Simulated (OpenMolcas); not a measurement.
**H2O2 (hydrogen peroxide): r2SCAN0/aug-pcseg-1**

Aim: the vertical singlet–triplet gap of H2O2 (hydrogen peroxide) at r2SCAN0/aug-pcseg-1, from 2 runs. 

The results are computed with OpenMolcas 26.06.

### 1 The molecule

The species is H2O2 (4 atoms), meant as a singlet with charge 0. As SMILES, `OO`. Geometry: relaxed at PBE0-D4/def2-TZVP.

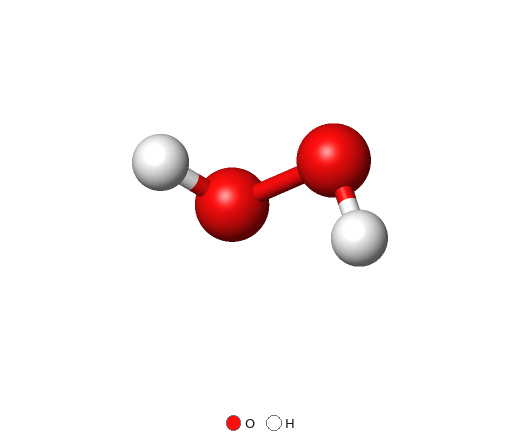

The structure, seen from a chosen angle (oxygen red, hydrogen white).

### 2 Energy and forces at r2SCAN0/aug-pcseg-1

File job.input:

```
&gateway
baslib=$CurrDir
coord
4
bohr
O     -0.91991868    -1.09811985     0.05782562
O      0.09127377     1.37647651     0.39098434
H      0.35224495    -2.11082408     0.88325799
H      0.47639996     1.83265640    -1.33206795
basis=aug-pcseg-1
group=NoSym
&seward
gridinput
Grid=Coarse
End of Grid
&scf
ksdft=HYB_MGGA_XC_R2SCAN0
prorbitals=0
&alaska
```

The basis set aug-pcseg-1 is read from a file made from the Basis Set Exchange's data (not shown).

Run with:

```bash
$ export MOLCAS_MEM=1860
$ pymolcas job.input > job.log
```

Standard output:

```text
--- Start Module: gateway ---
[...]
--- Stop Module: gateway /rc=_RC_ALL_IS_WELL_ ---
[...]
      Basis functions           64
[...]
--- Start Module: scf ---
[...]
       Convergence after   9 Iterations
[...]
::    Total KS-DFT energy                            -151.4194780825
[...]
      Total spin, S                                     0.0000000000
[...]
      Total electronic charge=   18.000000
      Total            charge=   -0.000000
[...]
      Dipole Moment (debye):
      Origin of the operator (angstrom)=   -0.1933    0.0649    0.1047
                   X=  1.4717E+00               Y= -4.9417E-01               Z= -7.9709E-01           Total=  1.7452E+00
      Quadrupole Moment (debye*angstrom):
[...]
--- Stop Module: scf /rc=_RC_ALL_IS_WELL_ ---
[...]
--- Start Module: alaska ---
[...]
 *              Molecular gradients               *
 **************************************************
  Irreducible representation: a
 ------------------------------------------------------------------------------------------
                              X                       Y                       Z
 ------------------------------------------------------------------------------------------
  O1               -8.53542959929676E-04    2.08514452045305E-03   -1.88465852187569E-03
  O2                9.02961073595554E-05   -1.81847074551644E-03    2.31012777796291E-03
  H3                1.14419710074065E-03   -1.29314433690908E-03    1.91984562683256E-03
  H4               -3.80950248162648E-04    1.02647056197536E-03   -2.34531488290912E-03
 ------------------------------------------------------------------------------------------
--- Stop Module: alaska /rc=_RC_ALL_IS_WELL_ ---
[...]
```

It took 4.2 s on 1 thread of Arm Neoverse V1, shared host; peak memory 0.4 GiB.

### 3 The triplet at the same level

File job.input:

```
&GATEWAY
 BasLib = $CurrDir
 Coord
 4
 bohr
 O     -0.91991868    -1.09811985     0.05782562
 O      0.09127377     1.37647651     0.39098434
 H      0.35224495    -2.11082408     0.88325799
 H      0.47639996     1.83265640    -1.33206795
 Basis = aug-pcseg-1
 Group = NoSym

&SEWARD
 GridInput
 Grid=Coarse
 End of Grid

&SCF
 UHF
 Spin = 3
 KSDFT = HYB_MGGA_XC_R2SCAN0
 PrOrbitals = 0

&ALASKA
```

The basis set aug-pcseg-1 is read from a file made from the Basis Set Exchange's data (not shown).

Run with:

```bash
$ export MOLCAS_MEM=1860
$ pymolcas job.input > job.log
```

Standard output:

```text
--- Start Module: gateway ---
[...]
--- Stop Module: gateway /rc=_RC_ALL_IS_WELL_ ---
[...]
      Basis functions           64
[...]
--- Start Module: scf ---
[...]
       Convergence after  16 Iterations
[...]
::    Total KS-DFT energy                            -151.2365114670
[...]
      Total spin, S                                     1.0052019147
[...]
      Total electronic charge=   18.000000
      Total            charge=   -0.000000
[...]
      Dipole Moment (debye):
      Origin of the operator (angstrom)=   -0.1933    0.0649    0.1047
                   X=  1.2339E+00               Y= -4.1425E-01               Z= -6.6827E-01           Total=  1.4631E+00
      Quadrupole Moment (debye*angstrom):
[...]
--- Stop Module: scf /rc=_RC_ALL_IS_WELL_ ---
[...]
--- Start Module: alaska ---
[...]
 *              Molecular gradients               *
 **************************************************
  Irreducible representation: a
 ------------------------------------------------------------------------------------------
                              X                       Y                       Z
 ------------------------------------------------------------------------------------------
  O1                1.62606485614332E-01    2.29876502127424E-01    8.87421414894187E-02
  O2               -1.09447512713709E-01   -2.47729250344281E-01   -1.17528376345360E-01
  H3               -4.89350055282420E-02    7.10600559426529E-02   -6.53993533577142E-02
  H4               -4.22396737240160E-03   -5.32073077257749E-02    9.41855882136808E-02
 ------------------------------------------------------------------------------------------
--- Stop Module: alaska /rc=_RC_ALL_IS_WELL_ ---
[...]
```

Wall time 5.7 s (1 thread of Arm Neoverse V1, shared host); peak memory 0.4 GiB.

### 4 Results

At r2SCAN0/aug-pcseg-1:

| quantity | value |
| --- | --- |
| singlet: total energy | -151.41948 Eh |
| singlet: dipole moment | 1.75 D |
| singlet: HOMO energy | -8.62 eV |
| singlet: LUMO energy | 0.20 eV |
| singlet: HOMO–LUMO gap | 8.82 eV |
| singlet: largest force on an atom | 0.151 eV/Å |
| triplet: total energy | -151.23651 Eh |
| triplet: dipole moment | 1.46 D |
| triplet: HOMO energy (highest over α and β) | -3.86 eV |
| triplet: ⟨S²⟩ | 2.016 |
| vertical energy of the triplet above the singlet | 4.979 eV |

This program's gradients are faulty for this kind of reference, so any forces in the log (triplet) can't be trusted; the energy can. At this shape the triplet lies 4.98 eV (480 kJ/mol) above the singlet. Mulliken charges (triplet) run from -0.36 on O1 to +0.36 on H3; in a basis this large or diffuse they mean little.
